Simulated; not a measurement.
# AlGa2N2: a trial structure relaxed

Where does this trial cell of AlGa2N2 go when cell and atoms are let free?

Program: an electronic-structure code. Level of theory: DFT PBE, scalar-relativistic, plane waves, PAW. These are calculated values, not measurements.

1 further run of the same task is left out (it didn't finish).

**1. The system as given**

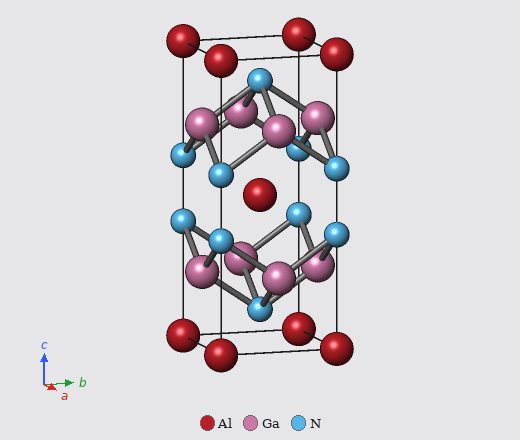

Start, viewed slightly off an axis; aluminium red, gallium pink, nitrogen blue. Atoms on the faces are drawn again on the opposite ones. The cell drawn here is the conventional one.

As a file:

```
CELL_PARAMETERS angstrom
-1.91289 1.91289 4.69980
1.91289 -1.91289 4.69980
1.91289 1.91289 -4.69980
ATOMIC_POSITIONS crystal
Al 0.00000 0.00000 0.00000
Ga 0.75000 0.25000 0.50000
Ga 0.25000 0.75000 0.50000
N 0.38800 0.38800 0.00000
N 0.61200 0.61200 0.00000
```

The cell is invented: species swapped into a database cell of LiCu2P2 (I4/mmm, No. 139), with Al on the Li sites, Ga on the Cu sites and N on the P sites. Its size is a rough estimate.

**2. The guess as it stands, on a coarse mesh**

File input.yaml:

```yaml
crystal:
  lattice:
    - [-1.91289113, 1.91289113, 4.69979684]
    - [1.91289113, -1.91289113, 4.69979684]
    - [1.91289113, 1.91289113, -4.69979684]
  atoms:
    - { symbol: Al, position: [0.0, 0.0, 0.0] }
    - { symbol: Ga, position: [0.75, 0.25, 0.5] }
    - { symbol: Ga, position: [0.25, 0.75, 0.5] }
    - { symbol: "N", position: [0.38800001, 0.38800001, 0.0] }
    - { symbol: "N", position: [0.61199999, 0.61199999, 0.0] }
basis:
  ecutwfc: 420
kpoints:
  mp_grid: { grid: [6, 6, 6] }
hamiltonian:
  xc: pbe
scf:
  occupations: { method: gaussian, width: 0.1 }
  lower_state_search: "off"
output:
  forces: true
  stress: true
  eigenvalues: true
```

Command:

```
> dft run input.yaml --threads 1 --pin off --max-ram 2560MiB --backend cpu --events-out ev --progress --plain --runs-dir out
```

Standard output, shortened:

```text
[...]
SCF converged after 7 iterations
Free energy (F): -8866.317382 eV
[...]
E sigma→0 (E₀):  -8866.312281 eV
Entropy (-TS):   -0.010201 eV (-2.040 meV/atom)
Fermi energy:    9.390091 eV
[...]
--- Forces (eV/Å), atoms counted from 1 ---
  atom   1  Al    -0.00000000     0.00000000     0.00000000
  atom   2  Ga    -0.00000000    -0.00000000     0.00000000
  atom   3  Ga     0.00000000    -0.00000000     0.00000000
  atom   4  N      0.00000000    -0.00000000    -2.02542403
  atom   5  N      0.00000000    -0.00000000     2.02542403
[...]
--- Stress (GPa, compression-positive) ---
       -2.937158       0.000000       0.000000
        0.000000      -2.937158       0.000000
        0.000000       0.000000      -1.215564
  P = ⅓ Tr σ = -2.3633 GPa (-23.633 kbar)
--- Band table (eV; the first three rows and the last of 30) ---
  k-point 0: bands = ["-6.8318", "-6.6130", "-6.4017", "-6.1654", "-6.1607", "-6.1607", "-5.9577", "-5.9577", "-5.9172", "-5.8742", "-5.7300", "-3.6976", "1.2743", "4.8020", "5.3067", "5.3067", "6.0116", "6.0116", "7.4271", "8.9926", "10.0651", "10.9478", "11.7036", "13.4622", "13.4622"]
[...]
```

Run time: 6.5 s. Hardware: 1 thread of Intel Xeon at 2.50GHz (Skylake/Cascade Lake), shared host; peak memory 0.37 GiB.

Read-out: pressure -2.4 GPa, largest force 2.03 eV/Å, gap on this mesh none (metal). A guess like this is first relaxed loosely on the coarse mesh.

**3. Spin check on a coarse mesh**

input.yaml: that of step 2 with these lines changed.

```diff
@@ -9,4 +9,4 @@
     - { symbol: Ga, position: [0.25, 0.75, 0.5] }
-    - { symbol: "N", position: [0.38800001, 0.38800001, 0.0] }
-    - { symbol: "N", position: [0.61199999, 0.61199999, 0.0] }
+    - { symbol: "N", position: [0.38800001, 0.38800001, 0.0], spin: 1.0 }
+    - { symbol: "N", position: [0.61199999, 0.61199999, 0.0], spin: 1.0 }
 basis:
@@ -24 +24,4 @@
   eigenvalues: true
+  populations: true
+magnetization:
+  spin_polarized: true
```

Command:

```
> dft run input.yaml --threads 1 --pin off --max-ram 2560MiB --backend cpu --events-out ev --progress --plain --runs-dir out
```

Standard output, shortened:

```text
[...]
SCF converged after 18 iterations
Magnetization: 0.0000 μB (19.5000 up, 19.5000 down)
Absolute magnetization: 0.0000 μB (∫|ρ↑−ρ↓|, with the PAW one-centre terms)
Spin contamination: 0.0000 ħ² per cell (⟨S²⟩ above its minimum at these occupations)
[...]
        0.000000      -2.937200       0.000000
        0.000000       0.000000      -1.215616
  P = ⅓ Tr σ = -2.3633 GPa (-23.633 kbar)
--- Band table (eV; the first three rows and the last of 60) ---
[... band rows left out ...]
[...]
--- Löwdin populations: 5 sites ---
  site symbol       q [e]    m [muB]
     0     Al      2.4354     0.0000
     1     Ga     12.6743     0.0000
     2     Ga     12.6743     0.0000
     3      N      5.5303     0.0000
     4      N      5.5303     0.0000
  spilling = 0.003981 (of n_electrons = 39.000000)
```

Run time: 22 s. Hardware: 1 thread of Intel Xeon at 2.50GHz (Skylake/Cascade Lake), shared host; peak memory 0.41 GiB.

Site by site:

```
atom  Löwdin electrons
 Al1              2.44
 Ga2             12.67
 Ga3             12.67
  N4              5.53
  N5              5.53
```

The Löwdin counts miss 0.16 of the 39 electrons, which the atomic orbitals do not span, so they are no charges.

The same cell is solved with trial moments on N. The largest site moment that stays is 0.00 μB and the cell's total 0.00 μB. The workflow keeps spin only above 0.25 μB on a site, so the next run goes without spin.

(Part 1 of 3 ends here.)
